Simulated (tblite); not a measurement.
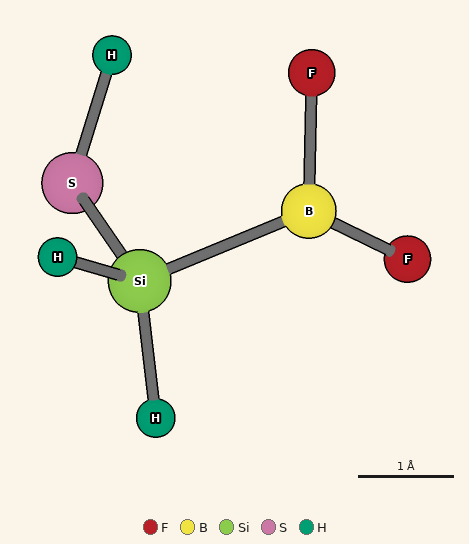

The input geometry (ball-and-stick view, seen at a tilt). Bond lengths as drawn: B–F 1.46 to 1.47 Å, B–Si 1.95 Å, H–S 1.43 Å, H–Si 1.47 to 1.48 Å and S–Si 2.15 Å.

**BSiH$_{3}$SF$_{2}$: geometry relaxation**

The run: geometry relaxation of BSiH$_{3}$SF$_{2}$, SMILES FB(F)[SiH2]S. Method and program: GFN2-xTB geometry optimisation, gas phase (tblite 0.8.0).

It belongs to a series of runs on one base structure; here: H on Si replaced by SH.

## Input
```
{"job": {"kind": "relax", "xc": "GFN2-xTB", "basis": "xTB"}, "charge": 0, "multiplicity": 1}
F      1.628800    -1.192900    -1.092200
B      1.029100    -0.814900     0.179900
F      1.849200     0.102800     0.978500
Si    -0.861700    -0.336700     0.085900
S     -0.878500     1.645700    -0.737100
H     -1.456700    -0.373700     1.440700
H     -1.507100    -1.310600    -0.811500
H      0.206000     2.289700    -0.068900
```

The first line tells a small driver script what to run in tblite; the rest is the geometry in Å.

Launched with:
```bash
OMP_NUM_THREADS=1 python <driver script> task.json out
```

## Output
```
step      E/eV     max force
  0    -469.97001    4.061
  1    -470.50769    2.161
  2    -470.69938    3.122
  3    -470.81644    1.062
  4    -470.87409    0.694
  5    -470.93953    1.281
  6    -470.96879    1.019
  7    -470.99755    0.378
  8    -471.00922    0.286
  9    -471.02307    0.339
 10    -471.03122    0.312
 11    -471.03814    0.244
 12    -471.04340    0.197
 13    -471.04675    0.170
 14    -471.04844    0.105
 15    -471.04946    0.092
 16    -471.05043    0.100
 17    -471.05209    0.190
 18    -471.05518    0.289
 19    -471.06014    0.332
 20    -471.06462    0.240
 21    -471.06672    0.124
 22    -471.06818    0.151
 23    -471.06953    0.192
 24    -471.07110    0.179
 25    -471.07243    0.103
 26    -471.07313    0.065
 27    -471.07344    0.059
 28    -471.07370    0.058
 29    -471.07403    0.054
 30    -471.07435    0.050
 31    -471.07458    0.056
 32    -471.07478    0.059
 33    -471.07504    0.056
 34    -471.07544    0.067
 35    -471.07594    0.072
 36    -471.07627    0.042
 37    -471.07641    0.030
 38    -471.07649    0.030
 39    -471.07660    0.033
 40    -471.07680    0.046
 41    -471.07703    0.041
 42    -471.07716    0.022
 43    -471.07721    0.015
 44    -471.07722    0.013
 45    -471.07725    0.016
 46    -471.07731    0.029
 47    -471.07743    0.043
 48    -471.07760    0.051
 49    -471.07775    0.037
 50    -471.07784    0.022
 51    -471.07789    0.022
 52    -471.07794    0.027
 53    -471.07808    0.057
 54    -471.07843    0.062
 55    -471.07906    0.134
 56    -471.07970    0.128
 57    -471.08055    0.073
 58    -471.08086    0.041
 59    -471.08084    0.083
 60    -471.08102    0.014
 61    -471.08104    0.017
 62    -471.08108    0.024
 63    -471.08112    0.024
 64    -471.08122    0.019
 65    -471.08127    0.011
 66    -471.08129    0.010
 67    -471.08130    0.011
 68    -471.08132    0.012
 69    -471.08136    0.025
 70    -471.08147    0.039
 71    -471.08175    0.074
 72    -471.08221    0.126
 73    -471.08269    0.120
 74    -471.08354    0.180
 75    -471.08386    0.040
 76    -471.08385    0.127
 77    -471.08415    0.075
 78    -471.08429    0.050
 79    -471.08487    0.051
 80    -471.08439    0.331
 81    -471.08587    0.073
 82    -471.08639    0.027
 83    -471.06686    0.944
 84    -471.08660    0.012
 85    -471.08678    0.011
 86    -471.07765    0.755
 87    -471.08704    0.023
 88    -471.08727    0.022
 89    -471.07689    0.753
 90    -471.08749    0.017
 91    -471.08769    0.014
 92    -471.07605    0.777
 93    -471.08788    0.012
 94    -471.08806    0.011
 95    -471.07513    0.797
 96    -471.08824    0.010
```

## Trajectory as extended XYZ (Å, eV, eV/Å), 13 of the 97 frames kept, from step=0 to step=96
```
8
Properties=species:S:1:pos:R:3:forces:R:3 step=0 energy=-469.97001
F     1.6288   -1.1929   -1.0922   -0.8850   0.7380   3.3520
B     1.0291   -0.8149    0.1799    2.9730   2.1970  -1.6820
F     1.8492    0.1028    0.9785   -1.3950  -2.5160  -1.9270
Si   -0.8617   -0.3367    0.0859   -0.1210  -0.9140   0.6700
S    -0.8785    1.6457   -0.7371    0.9290   0.7350   0.5310
H    -1.4567   -0.3737    1.4407   -0.1580   0.1990  -0.3550
H    -1.5071   -1.3106   -0.8115   -0.1860   0.5030   0.0430
H     0.2060    2.2897   -0.0689   -1.1570  -0.9430  -0.6320
8
Properties=species:S:1:pos:R:3:forces:R:3 step=8 energy=-471.00922
F     1.7187   -1.2075   -0.9260    0.0850  -0.1100  -0.1940
B     1.0876   -0.5986    0.0517    0.0060  -0.2160   0.1660
F     1.9239   -0.0525    0.9106    0.1280   0.1380   0.1660
Si   -0.8623   -0.3726    0.1273    0.2780   0.0320  -0.0280
S    -0.9055    1.6258   -0.7144   -0.1440   0.2460  -0.0210
H    -1.5197   -0.3396    1.4325   -0.0440   0.0020  -0.0390
H    -1.5739   -1.2211   -0.8204   -0.1380   0.1260   0.0130
H     0.1402    2.1755   -0.0858   -0.1720  -0.2200  -0.0630
8
Properties=species:S:1:pos:R:3:forces:R:3 step=16 energy=-471.05043
F     1.7577   -1.2305   -0.9135    0.0220  -0.0920  -0.0260
B     1.1280   -0.6248    0.0706   -0.0150   0.0100  -0.0150
F     1.9653   -0.0632    0.9228    0.0030   0.0020   0.0800
Si   -0.8271   -0.3501    0.1116    0.0360  -0.0500  -0.0050
S    -0.9813    1.6427   -0.7069   -0.0230   0.0970   0.0110
H    -1.5170   -0.3320    1.3997    0.0450  -0.0050   0.0640
H    -1.6152   -1.1533   -0.8097   -0.0250  -0.0240  -0.0650
H     0.0986    2.1204   -0.0992   -0.0440   0.0620  -0.0430
8
Properties=species:S:1:pos:R:3:forces:R:3 step=24 energy=-471.07110
F     1.8013   -1.3318   -0.8523    0.0020  -0.0590  -0.0470
B     1.1451   -0.6459    0.0585    0.0170  -0.0100  -0.0070
F     1.9520   -0.1220    0.9619    0.0120   0.0200   0.0390
Si   -0.8038   -0.3337    0.0698   -0.0390   0.1730  -0.0240
S    -1.0876    1.6929   -0.6583    0.0470  -0.0830   0.0380
H    -1.4004   -0.3516    1.4080   -0.0210  -0.0460  -0.0080
H    -1.6278   -1.1103   -0.8495    0.0340   0.0030   0.0280
H     0.0303    2.2117   -0.1626   -0.0520   0.0020  -0.0170
8
Properties=species:S:1:pos:R:3:forces:R:3 step=32 energy=-471.07478
F     1.7998   -1.3745   -0.8361    0.0010  -0.0010   0.0020
B     1.1541   -0.6476    0.0509   -0.0110  -0.0200   0.0350
F     1.9542   -0.1420    0.9711    0.0560  -0.0010  -0.0190
Si   -0.7901   -0.3077    0.0645   -0.0280   0.0180  -0.0050
S    -1.1153    1.7054   -0.6517    0.0040   0.0030   0.0050
H    -1.3832   -0.3765    1.4029   -0.0090   0.0050   0.0070
H    -1.6110   -1.0935   -0.8464    0.0030  -0.0170  -0.0260
H     0.0007    2.2458   -0.1798   -0.0160   0.0130   0.0010
8
Properties=species:S:1:pos:R:3:forces:R:3 step=40 energy=-471.07680
F     1.7777   -1.4066   -0.8221    0.0090  -0.0220  -0.0140
B     1.1612   -0.6522    0.0630   -0.0040  -0.0020   0.0000
F     1.9906   -0.1542    0.9609   -0.0030   0.0120  -0.0030
Si   -0.7830   -0.2972    0.0656   -0.0020  -0.0190   0.0050
S    -1.1325    1.7115   -0.6460   -0.0380   0.0080  -0.0240
H    -1.3896   -0.3830    1.3970   -0.0100   0.0100   0.0080
H    -1.5867   -1.0886   -0.8595    0.0220   0.0060   0.0020
H    -0.0288    2.2797   -0.1835    0.0260   0.0060   0.0260
8
Properties=species:S:1:pos:R:3:forces:R:3 step=48 energy=-471.07760
F     1.7668   -1.4257   -0.8177   -0.0150   0.0200   0.0450
B     1.1608   -0.6542    0.0624    0.0340  -0.0060  -0.0220
F     2.0003   -0.1397    0.9423   -0.0170  -0.0100  -0.0280
Si   -0.7832   -0.2945    0.0666    0.0110   0.0010  -0.0030
S    -1.1305    1.7145   -0.6519    0.0190  -0.0160   0.0070
H    -1.4014   -0.3704    1.3929   -0.0040  -0.0010   0.0070
H    -1.5679   -1.0977   -0.8629   -0.0140   0.0070  -0.0080
H    -0.0359    2.2772   -0.1562   -0.0140   0.0050   0.0010
8
Properties=species:S:1:pos:R:3:forces:R:3 step=56 energy=-471.07970
F     1.7506   -1.5547   -0.7336    0.0500  -0.0790  -0.0800
B     1.1769   -0.6675    0.0473   -0.0980   0.0400   0.0720
F     2.0377   -0.0835    0.8587    0.0160   0.0430   0.0150
Si   -0.7657   -0.2860    0.0445    0.0070   0.0020   0.0120
S    -1.1285    1.7200   -0.6688    0.0720   0.0470   0.0300
H    -1.3903   -0.3625    1.3697    0.0180  -0.0100  -0.0050
H    -1.5574   -1.0809   -0.8864   -0.0010   0.0050  -0.0080
H    -0.1142    2.3244   -0.0558   -0.0640  -0.0480  -0.0370
8
Properties=species:S:1:pos:R:3:forces:R:3 step=64 energy=-471.08122
F     1.7459   -1.6131   -0.6869   -0.0110   0.0060   0.0140
B     1.1763   -0.6774    0.0448    0.0120  -0.0030  -0.0120
F     2.0480   -0.0250    0.7911   -0.0070   0.0030  -0.0020
Si   -0.7637   -0.2891    0.0356   -0.0090  -0.0020   0.0040
S    -1.0964    1.7188   -0.6881    0.0010   0.0040   0.0110
H    -1.3882   -0.3577    1.3614    0.0040  -0.0040  -0.0100
H    -1.5627   -1.0703   -0.9003    0.0050   0.0010   0.0020
H    -0.1501    2.3232    0.0178    0.0030  -0.0060  -0.0080
8
Properties=species:S:1:pos:R:3:forces:R:3 step=72 energy=-471.08221
F     1.7348   -1.6480   -0.6291    0.0190   0.0400   0.0180
B     1.1711   -0.6614    0.0367    0.0290   0.0180   0.0820
F     2.0402    0.0285    0.7570   -0.0520  -0.0640  -0.0950
Si   -0.7717   -0.2876    0.0264    0.0460   0.0270  -0.0440
S    -1.1227    1.7388   -0.6341    0.0350  -0.0030   0.0350
H    -1.3833   -0.4083    1.3512   -0.0350  -0.0020   0.0460
H    -1.5616   -1.0598   -0.9230   -0.0120  -0.0040  -0.0170
H    -0.0978    2.3072   -0.0096   -0.0310  -0.0130  -0.0240
8
Properties=species:S:1:pos:R:3:forces:R:3 step=80 energy=-471.08439
F     1.7159   -1.7288   -0.4618   -0.1080   0.2740   0.1510
B     1.1559   -0.6424    0.0484    0.2450  -0.0760  -0.0420
F     2.0449    0.1892    0.5737   -0.1550  -0.1950  -0.1140
Si   -0.7917   -0.2981    0.0258   -0.0130   0.0010   0.0230
S    -1.1391    1.7685   -0.4900    0.0830   0.0170   0.0390
H    -1.4445   -0.5241    1.3228    0.0220   0.0050  -0.0420
H    -1.5461   -1.0175   -0.9954    0.0050   0.0000   0.0100
H     0.0137    2.2627   -0.0479   -0.0790  -0.0260  -0.0270
8
Properties=species:S:1:pos:R:3:forces:R:3 step=88 energy=-471.08727
F     1.7105   -1.7388   -0.4379    0.0090  -0.0170  -0.0020
B     1.1592   -0.6443    0.0423   -0.0010   0.0190   0.0120
F     2.0495    0.1811    0.5611   -0.0050  -0.0030  -0.0110
Si   -0.7863   -0.2939    0.0185   -0.0040   0.0010  -0.0020
S    -1.1439    1.7719   -0.4883   -0.0050  -0.0020  -0.0020
H    -1.4334   -0.5243    1.3151    0.0000  -0.0020   0.0010
H    -1.5438   -1.0156   -0.9982    0.0020   0.0040  -0.0010
H    -0.0028    2.2733   -0.0372    0.0040   0.0010   0.0040
8
Properties=species:S:1:pos:R:3:forces:R:3 step=96 energy=-471.08824
F     1.7034   -1.7634   -0.3804    0.0020  -0.0030   0.0040
B     1.1582   -0.6415    0.0413    0.0010   0.0030   0.0050
F     2.0541    0.2092    0.5063   -0.0020  -0.0010  -0.0100
Si   -0.7876   -0.2931    0.0135   -0.0020  -0.0010   0.0000
S    -1.1497    1.7798   -0.4566   -0.0040   0.0010  -0.0010
H    -1.4385   -0.5497    1.3033   -0.0010  -0.0020  -0.0010
H    -1.5379   -1.0023   -1.0176    0.0010   0.0020  -0.0020
H     0.0070    2.2704   -0.0344    0.0040   0.0010   0.0040
```

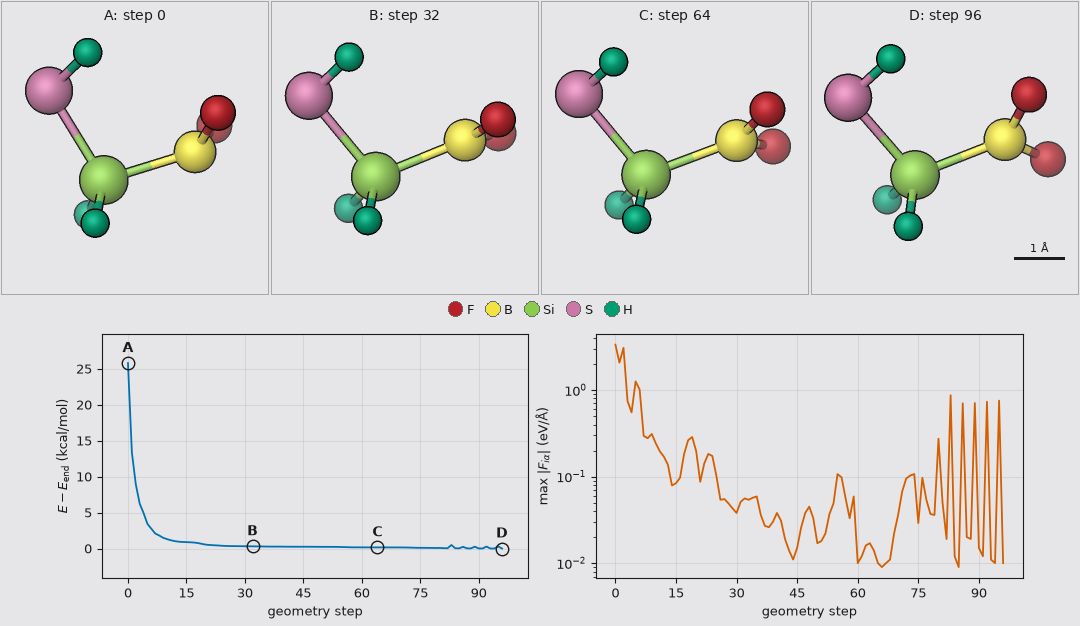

Frames of the relaxation (ball-and-stick view, seen at a tilt) above the curves, on which the letters mark them (steps are counted from 0).

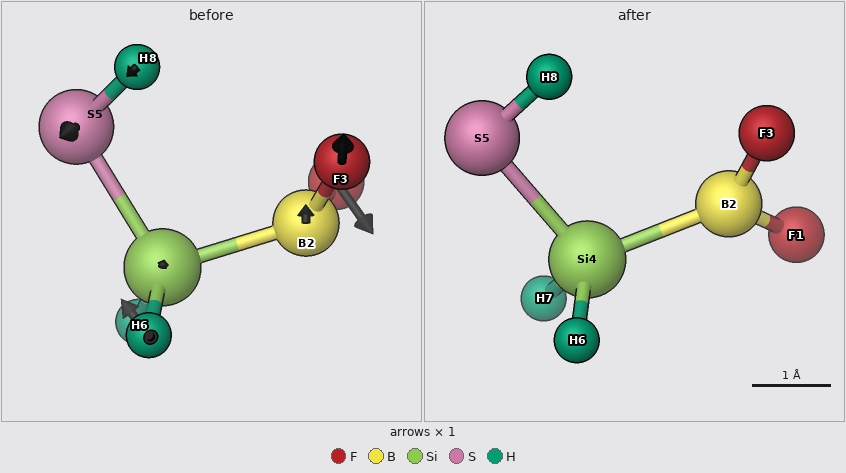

Before (left) and after (right) the relaxation, at one scale (ball-and-stick view, seen at a tilt). The black arrows give the displacements, at true length. Over 96 geometry steps the energy falls by 25.8 kcal/mol. Largest force component: 3.4 eV/Å at the start, 0.01 eV/Å at the end. The largest move after the best rigid fit is that of F1, 0.91 Å. Largest moves by element: F 0.91 Å, S 0.42 Å, H 0.38 Å, B 0.25 Å, Si 0.11 Å. Among the contacts that change: B2–F3 1.467 → 1.320 Å, F1–B2 1.456 → 1.317 Å, S5–H8 1.427 → 1.325 Å, B2–Si4 1.953 → 1.977 Å. Among the angles that change: F3–B2–Si4 114.5° → 124.0°, S5–Si4–H7 111.9° → 103.1°, F1–B2–Si4 114.9° → 123.6°. (Atoms are counted from 1 in the order of the input.)

## Results in brief

```tsv
quantity	value
outcome	converged
total energy	−471.0882 eV
hardware	1 CPU thread, shared host
peak memory	0.18 GiB
```

Run time: the GFN2-xTB geometry optimisation behind this (8 atoms in its input) needed 0.42 s of wall time on one thread of Arm Neoverse V1. The machine was shared with other jobs.
